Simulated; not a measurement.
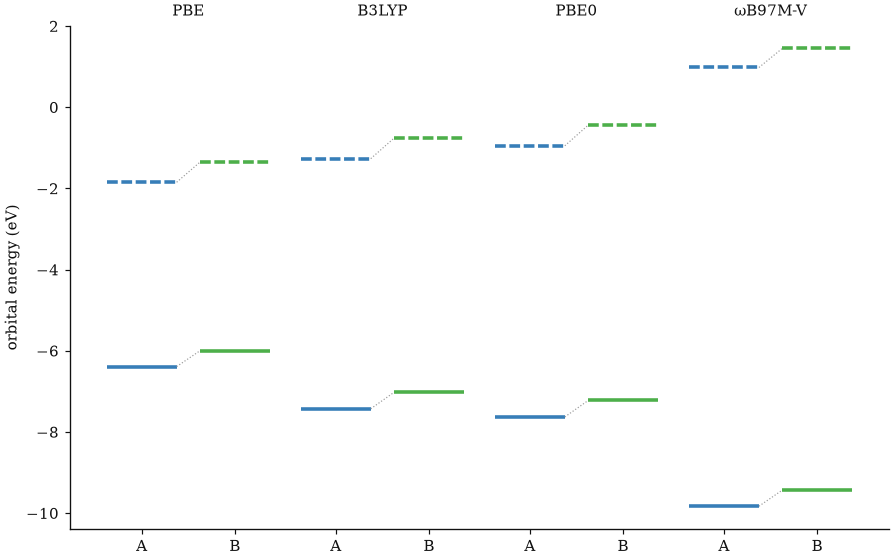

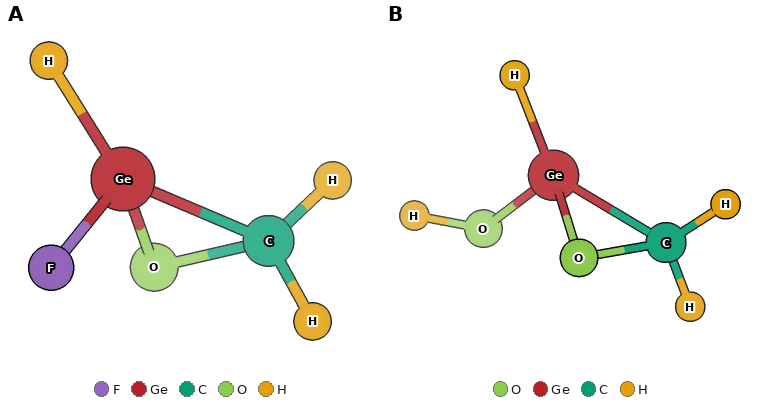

One change: A, CH₃FGeO (SMILES [F][Ge@H]1[CH2][O]1), becomes B, CH₄GeO₂ (SMILES [OH][Ge@@H]1[CH2][O]1). F on Ge is replaced by OH. HOMO (solid) and LUMO (dashed) computed in def2-TZVPP at PBE0-D4/def2-TZVP geometries, both minima by their frequencies, gas phase. Empty levels above zero depend strongly on the basis.

### What does the change do to HOMO and LUMO?

PBE: the HOMO rises by 0.39 eV, the LUMO rises by 0.49 eV, and the separation goes from 4.54 to 4.65 eV. B3LYP: the HOMO rises by 0.41 eV, the LUMO rises by 0.51 eV, and the separation goes from 6.16 to 6.26 eV. PBE0: the HOMO rises by 0.40 eV, the LUMO rises by 0.51 eV, and the separation goes from 6.68 to 6.78 eV. ωB97M-V: the HOMO rises by 0.40 eV, the LUMO rises by 0.47 eV, and the separation goes from 10.81 to 10.88 eV.

### Do the functionals agree on the effect?

They agree on the direction for both levels; the HOMO shift lies between 0.39 and 0.41 eV and the LUMO shift between 0.47 and 0.51 eV, while the separations themselves differ by up to 6.3 eV between functionals.
